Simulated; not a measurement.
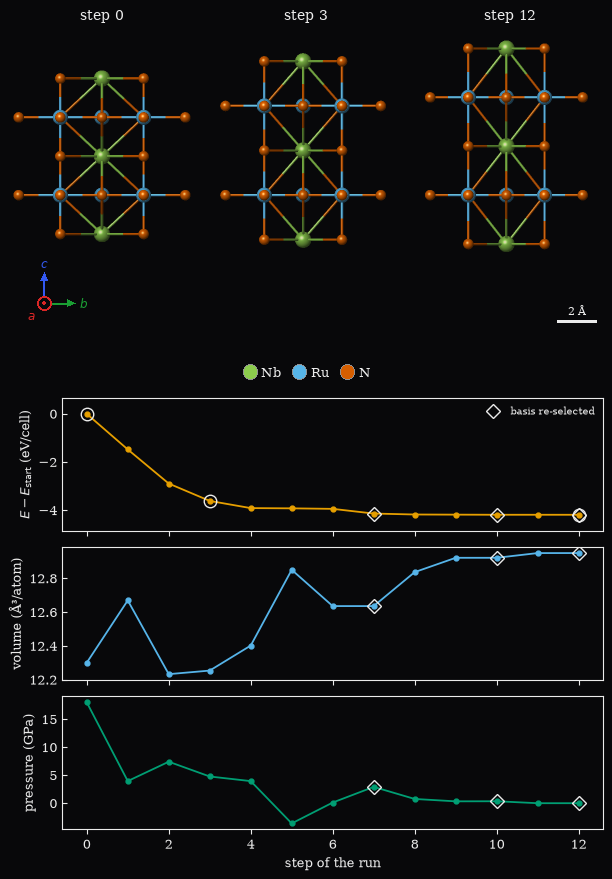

Frames of a relaxation of solid NbRu$_{2}$N$_{3}$ (a generated structure, set up in P4/mmm) (coarse preliminary run), marked on the history of the run. Style: ball-and-stick. Shown: the cell of the calculation, along the a axis.

Computed with DFT PBE, scalar-relativistic, plane waves, PAW. Settings: plane-wave cutoff 420 eV; k-point mesh 4 × 4 × 4; occupations gaussian; smearing width 0.1 eV; collinear spin; cell and atoms relaxed; force threshold 0.04 eV/Å; at most 70 steps.

What happens along the run?

Over 9 accepted moves (12 points after the start) the energy falls by 4.185 eV per cell of the calculation. All forces vanish by symmetry, so only the cell relaxes. Pressure: 18.03 GPa at the start and 0.02 GPa at the end. At 3 points the geometry stayed and the basis and grid were re-selected for the new cell (energy shift of 0.195 eV per cell of the calculation at most each time). No atom moves by more than 0.005 Å relative to the cell. The volume changes by +5.3 %, with a = b 4.292 → 3.929 Å (−8.5 %), c 4.006 → 5.034 Å (+25.7 %). Among the contacts that change: N–Ru 2.003 → 2.517 Å, Nb–Ru 2.003 → 2.517 Å, N–Nb 2.936 → 3.193 Å, Ru–Ru 3.035 → 2.778 Å. The space group stays P4/mmm (No. 123). The program noted that the starting moments weren't kept. Energy changes below include the shifts from bases selected anew. From step 0 to 3: volume −0.4 %, energy −3.610 eV per cell of the calculation. From step 3 to 12: volume +5.7 %, energy −0.575 eV per cell of the calculation.

```json
{"step": "0", "E − E(0), meV/atom": "0.00", "pressure, GPa": "18.03", "volume, Å³/atom": "12.301", "note": ""}
{"step": "1", "E − E(0), meV/atom": "-245.74", "pressure, GPa": "3.97", "volume, Å³/atom": "12.670", "note": ""}
{"step": "2", "E − E(0), meV/atom": "-481.63", "pressure, GPa": "7.43", "volume, Å³/atom": "12.233", "note": ""}
{"step": "3", "E − E(0), meV/atom": "-601.61", "pressure, GPa": "4.79", "volume, Å³/atom": "12.255", "note": ""}
{"step": "4", "E − E(0), meV/atom": "-651.31", "pressure, GPa": "3.97", "volume, Å³/atom": "12.403", "note": ""}
{"step": "5", "E − E(0), meV/atom": "-652.98", "pressure, GPa": "-3.59", "volume, Å³/atom": "12.851", "note": ""}
{"step": "6", "E − E(0), meV/atom": "-656.53", "pressure, GPa": "0.14", "volume, Å³/atom": "12.636", "note": ""}
{"step": "7", "E − E(0), meV/atom": "-689.01", "pressure, GPa": "2.93", "volume, Å³/atom": "12.636", "note": "same geometry, new basis"}
{"step": "8", "E − E(0), meV/atom": "-695.54", "pressure, GPa": "0.78", "volume, Å³/atom": "12.838", "note": ""}
{"step": "9", "E − E(0), meV/atom": "-696.55", "pressure, GPa": "0.35", "volume, Å³/atom": "12.922", "note": ""}
{"step": "10", "E − E(0), meV/atom": "-697.39", "pressure, GPa": "0.37", "volume, Å³/atom": "12.922", "note": "same geometry, new basis"}
{"step": "11", "E − E(0), meV/atom": "-697.36", "pressure, GPa": "0.02", "volume, Å³/atom": "12.950", "note": ""}
{"step": "12", "E − E(0), meV/atom": "-697.47", "pressure, GPa": "0.02", "volume, Å³/atom": "12.950", "note": "same geometry, new basis"}
```

Limits of the set-up: the k-point mesh may be coarse for a cell with partly filled bands.

The PBE cell relaxation behind this (6 atoms in its input) took 6.4 min (wall time) on one thread of Intel Xeon at 2.5 GHz (Skylake/Cascade Lake), with a peak memory of 0.44 GiB. The command was `dft run input.yaml --threads 1 --pin off --max-ram 2560MiB --backend cpu --events-out ev --progress --plain --runs-dir out`. The host was shared with other jobs. The program was a development build.
